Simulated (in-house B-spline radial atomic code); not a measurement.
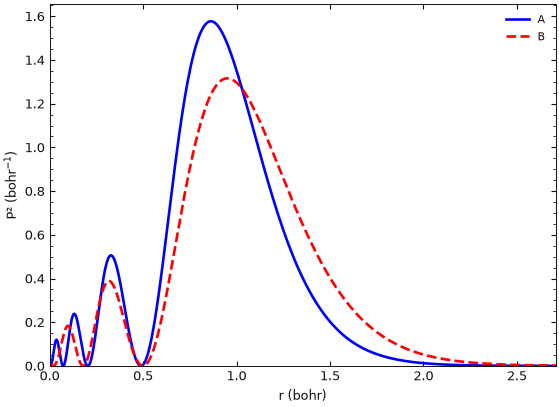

The Po¹⁰⁺ ion; electrons: [Xe] 4f14 5d6 (high spin). Computed with an in-house B-spline radial code: non-relativistic LDA (Slater, VWN5), spin-polarised, spherical fractional occupations, point nucleus, basis-set limit.

The plot shows the radial probability densities P² of 5d up and 5p up.

Question: Which curve belongs to which orbital?

Answer: A is 5p up; B is 5d up. 5p up: outer maximum at 0.863 bohr, ⟨r⟩ = 0.923 bohr, 3 nodes, eigenvalue −250.3 eV; 5d up: outer maximum at 0.951 bohr, ⟨r⟩ = 1.04 bohr, 2 nodes, eigenvalue −183.8 eV.

The run behind this took 0.48 s (wall time) on one thread (processor not recorded).
